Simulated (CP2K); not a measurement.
**BH2F (SMILES BF): revPBE-D3(BJ)/TZV2P-MOLOPT-PBE-GTH (core potential)**

Aim: the energy change on altering one bond length of BH2F at revPBE-D3(BJ)/TZV2P-MOLOPT-PBE-GTH (core potential), from 2 runs. 

The calculation is run with CP2K 2026.2.

### 1 Starting point

The species is BH2F (4 atoms), meant as a singlet with charge 0. SMILES: `BF`. The coordinates come from a PBE0-D4/def2-TZVP relaxation.

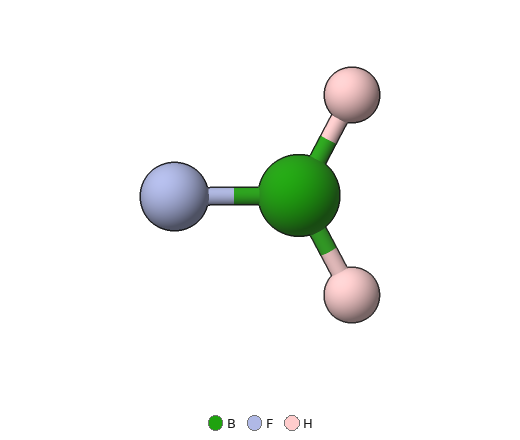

Viewed from a chosen angle; boron green, fluorine light blue, hydrogen pink.

### 2 The energy at revPBE-D3(BJ)/TZV2P-MOLOPT-PBE-GTH (core potential)

molecule.xyz reads:

```xyz
4

B     -0.027300    -0.004000    -0.030800
F      1.061200    -0.296700     0.649900
H     -1.012500    -0.649100     0.186200
H      0.034200     0.889600    -0.825600
```

qs.inp reads:

```
&GLOBAL
   PROJECT qs
   RUN_TYPE ENERGY
   PRINT_LEVEL MEDIUM
&END GLOBAL

&FORCE_EVAL
   METHOD QUICKSTEP
   &DFT
      BASIS_SET_FILE_NAME BASIS_MOLOPT_UZH
      POTENTIAL_FILE_NAME POTENTIAL_UZH
      # Quickstep
      &QS
         METHOD GPW
         EPS_DEFAULT 1.0E-10
      &END QS
      # plane-wave cutoff in Ry
      &MGRID
         CUTOFF 400
         REL_CUTOFF 50
         NGRIDS 4
      &END MGRID
      # cluster boundary conditions
      &POISSON
         PERIODIC NONE
         POISSON_SOLVER MULTIPOLE
      &END POISSON
      &SCF
         SCF_GUESS ATOMIC
         EPS_SCF 1.0E-06
         MAX_SCF 80
         ADDED_MOS 5
         &DIAGONALIZATION
            ALGORITHM STANDARD
         &END DIAGONALIZATION
         &MIXING
            METHOD BROYDEN_MIXING
            ALPHA 0.3
            NBUFFER 8
         &END MIXING
      &END SCF
      # exchange and correlation
      &XC
         &XC_FUNCTIONAL
            &PBE
               PARAMETRIZATION REVPBE
            &END PBE
         &END XC_FUNCTIONAL
         &VDW_POTENTIAL
            POTENTIAL_TYPE PAIR_POTENTIAL
            &PAIR_POTENTIAL
               TYPE DFTD3(BJ)
               PARAMETER_FILE_NAME dftd3.dat
               REFERENCE_FUNCTIONAL revPBE
               R_CUTOFF 15
            &END PAIR_POTENTIAL
         &END VDW_POTENTIAL
      &END XC
      # extra output
      &PRINT
         &MOMENTS
            PERIODIC F
            REFERENCE COM
            MAX_MOMENT 1
         &END MOMENTS
         &MO ON
            ENERGIES T
            OCCUPATION_NUMBERS T
            NDIGITS 6
            &EACH
               QS_SCF 0
            &END EACH
            ADD_LAST NUMERIC
         &END MO
         &HIRSHFELD OFF
         &END HIRSHFELD
      &END PRINT
   &END DFT
   &SUBSYS
      &CELL
         ABC 9.1 8.5 8.5
         PERIODIC NONE
      &END CELL
      &TOPOLOGY
         COORD_FILE_NAME molecule.xyz
         COORD_FILE_FORMAT XYZ
         &CENTER_COORDINATES
         &END CENTER_COORDINATES
      &END TOPOLOGY
      &KIND B
         BASIS_SET TZV2P-MOLOPT-PBE-GTH-q3
         POTENTIAL GTH-PBE-q3
      &END KIND
      &KIND F
         BASIS_SET TZV2P-MOLOPT-PBE-GTH-q7
         POTENTIAL GTH-PBE-q7
      &END KIND
      &KIND H
         BASIS_SET TZV2P-MOLOPT-PBE-GTH-q1
         POTENTIAL GTH-PBE-q1
      &END KIND
   &END SUBSYS
&END FORCE_EVAL
```

Command:

```bash
OMP_NUM_THREADS=1 cp2k.psmp -i qs.inp > qs.out 2>&1
```

What it wrote:

```text
CP2K| version string:                                       CP2K version 2026.2
[...]
 GLOBAL| Method name                                                        CP2K
[...]
 GLOBAL| Run type                                                         ENERGY
[...]
 DFT| Spin restricted Kohn-Sham (RKS) calculation                            RKS
 DFT| Multiplicity                                                             1
[...]
 DFT| Charge                                                                   0
[...]
 FUNCTIONAL| PBE:
[...]
 QS| Method:                                                                 GPW
[...]
 QS| Density cutoff [a.u.]:                                                200.0
[...]
 QS| Relative density cutoff [a.u.]:                                        25.0
[...]
                             - Atoms:                                          4
[...]
                             - Spherical basis functions:                     86
[...]
 Number of electrons:                                                         12
[...]
     1 NoMix/Diag. 0.30E+00    0.7     1.14614899       -28.0393912516 -2.80E+01
[...]
    19 Broy./Diag. 0.30E+00    0.8     0.00000075       -28.3143458339 -7.30E-07
  *** SCF run converged in    19 steps ***
[...]
  Overlap energy of the core charge distribution:               0.00000407082637
  Self energy of the core charge distribution:                -73.22028810360551
  Core Hamiltonian energy:                                     21.18127442530248
  Hartree energy:                                              30.19580954050388
  Exchange-correlation energy:                                 -6.46857412224330
  Dispersion energy:                                           -0.00257164472624
  Total energy:                                               -28.31434583394232
[...]
                     Mulliken Population Analysis
 #  Atom  Element  Kind  Atomic population                           Net charge
       1     B        1          2.706756                              0.293244
       2     F        2          7.250499                             -0.250499
       3     H        3          1.021512                             -0.021512
       4     H        3          1.021233                             -0.021233
 # Total charge                             12.000000                  0.000000
[...]
  Dipole moment [Debye]
    X= -0.5270944E+00 Y=  0.1419687E+00 Z= -0.3301768E+00  Total=      0.6379658
 ENERGY| Total FORCE_EVAL ( QS ) energy [hartree]            -28.314345833942323
[...]
```

It took 16 s on 1 thread of Arm Neoverse V2, shared host; peak memory 1.1 GiB.

### 3 The distorted shape

gas.inp reads:

```
&FORCE_EVAL
  METHOD Quickstep
  &DFT
    BASIS_SET_FILE_NAME BASIS_MOLOPT_UZH
    POTENTIAL_FILE_NAME POTENTIAL_UZH
    CHARGE 0
    MULTIPLICITY 1
    &QS
      METHOD GPW
      EPS_DEFAULT 1.0E-10
    &END QS
    &MGRID
      CUTOFF 400
      REL_CUTOFF 50
      NGRIDS 4
    &END MGRID
    &POISSON
      PERIODIC NONE
      POISSON_SOLVER MULTIPOLE
    &END POISSON
    &SCF
      SCF_GUESS ATOMIC
      EPS_SCF 1.0E-06
      MAX_SCF 100
      ADDED_MOS 5
      &DIAGONALIZATION
        ALGORITHM STANDARD
      &END DIAGONALIZATION
      &MIXING
        METHOD BROYDEN_MIXING
        ALPHA 0.3
        NBUFFER 8
      &END MIXING
    &END SCF
    &XC
      &XC_FUNCTIONAL
        &PBE
          PARAMETRIZATION REVPBE
        &END PBE
      &END XC_FUNCTIONAL
      &VDW_POTENTIAL
        POTENTIAL_TYPE PAIR_POTENTIAL
        &PAIR_POTENTIAL
          TYPE DFTD3(BJ)
          PARAMETER_FILE_NAME dftd3.dat
          REFERENCE_FUNCTIONAL revPBE
          R_CUTOFF 15
        &END PAIR_POTENTIAL
      &END VDW_POTENTIAL
    &END XC
    &PRINT
      &MOMENTS
        PERIODIC F
        REFERENCE COM
        MAX_MOMENT 1
      &END MOMENTS
      &MO ON
        ENERGIES T
        OCCUPATION_NUMBERS T
        NDIGITS 6
        &EACH
          QS_SCF 0
        &END EACH
        ADD_LAST NUMERIC
      &END MO
      &HIRSHFELD OFF
      &END HIRSHFELD
    &END PRINT
  &END DFT
  &SUBSYS
    &CELL
      ABC [angstrom] 9.2 8.6 8.5
      PERIODIC NONE
    &END CELL
    &COORD
      B      0.120516     0.092789    -0.063358
      F      1.209016    -0.199911     0.617342
      H     -1.012500    -0.649100     0.186200
      H      0.182016     0.986389    -0.858158
    &END COORD
    &TOPOLOGY
      &CENTER_COORDINATES
      &END CENTER_COORDINATES
    &END TOPOLOGY
    &KIND B
      BASIS_SET TZV2P-MOLOPT-PBE-GTH-q3
      POTENTIAL GTH-PBE-q3
    &END KIND
    &KIND F
      BASIS_SET TZV2P-MOLOPT-PBE-GTH-q7
      POTENTIAL GTH-PBE-q7
    &END KIND
    &KIND H
      BASIS_SET TZV2P-MOLOPT-PBE-GTH-q1
      POTENTIAL GTH-PBE-q1
    &END KIND
  &END SUBSYS
&END FORCE_EVAL

&GLOBAL
  PROJECT gas
  RUN_TYPE ENERGY
  PRINT_LEVEL MEDIUM
&END GLOBAL
```

Command:

```bash
OMP_NUM_THREADS=1 cp2k.psmp -i gas.inp -o gas.out
```

What it wrote:

```text
CP2K| version string:                                       CP2K version 2026.2
[...]
 GLOBAL| Method name                                                        CP2K
[...]
 GLOBAL| Run type                                                         ENERGY
[...]
 DFT| Spin restricted Kohn-Sham (RKS) calculation                            RKS
 DFT| Multiplicity                                                             1
[...]
 DFT| Charge                                                                   0
[...]
 FUNCTIONAL| PBE:
[...]
 QS| Method:                                                                 GPW
[...]
 QS| Density cutoff [a.u.]:                                                200.0
[...]
 QS| Relative density cutoff [a.u.]:                                        25.0
[...]
                             - Atoms:                                          4
[...]
                             - Spherical basis functions:                     86
[...]
 Number of electrons:                                                         12
[...]
     1 NoMix/Diag. 0.30E+00    0.7     1.14718782       -28.0328858637 -2.80E+01
[...]
    19 Broy./Diag. 0.30E+00    0.8     0.00000056       -28.3045890258 -8.45E-07
  *** SCF run converged in    19 steps ***
[...]
  Overlap energy of the core charge distribution:               0.00000260044017
  Self energy of the core charge distribution:                -73.22028810360551
  Core Hamiltonian energy:                                     21.05698257547379
  Hartree energy:                                              30.28478095255572
  Exchange-correlation energy:                                 -6.42341519386988
  Dispersion energy:                                           -0.00265185681081
  Total energy:                                               -28.30458902581653
[...]
                     Mulliken Population Analysis
 #  Atom  Element  Kind  Atomic population                           Net charge
       1     B        1          2.704954                              0.295046
       2     F        2          7.246704                             -0.246704
       3     H        3          1.034876                             -0.034876
       4     H        3          1.013466                             -0.013466
 # Total charge                             12.000000                 -0.000000
[...]
  Dipole moment [Debye]
    X= -0.3031807E+00 Y=  0.2795953E+00 Z= -0.3703095E+00  Total=      0.5542754
 ENERGY| Total FORCE_EVAL ( QS ) energy [hartree]            -28.304589025816526
[...]
```

Run time: 17 s. Hardware: 1 thread of Arm Neoverse V2, shared host; peak memory 1.1 GiB.

### 4 Results

Level: revPBE-D3(BJ)/TZV2P-MOLOPT-PBE-GTH (core potential).

| quantity | value |
| --- | --- |
| first shape: total energy | -28.31435 Eh |
| first shape: dipole moment | 0.64 D |
| first shape: HOMO energy | -7.74 eV |
| first shape: LUMO energy | -2.06 eV |
| first shape: HOMO–LUMO gap | 5.68 eV |
| first shape: dispersion energy | -6.75 kJ/mol |
| distorted shape: total energy | -28.30459 Eh |
| distorted shape: dipole moment | 0.55 D |
| distorted shape: HOMO energy | -7.58 eV |
| distorted shape: LUMO energy | -2.14 eV |
| distorted shape: HOMO–LUMO gap | 5.44 eV |
| distorted shape: dispersion energy | -6.96 kJ/mol |
| energy change with the B1–H3 bond stretched from 1.197 to 1.377 Å | 0.265 eV |

With the B1–H3 bond stretched from 1.197 to 1.377 Å the energy rises by 0.27 eV (25.6 kJ/mol). The first shape isn't relaxed at this level, so the change isn't measured from a minimum.
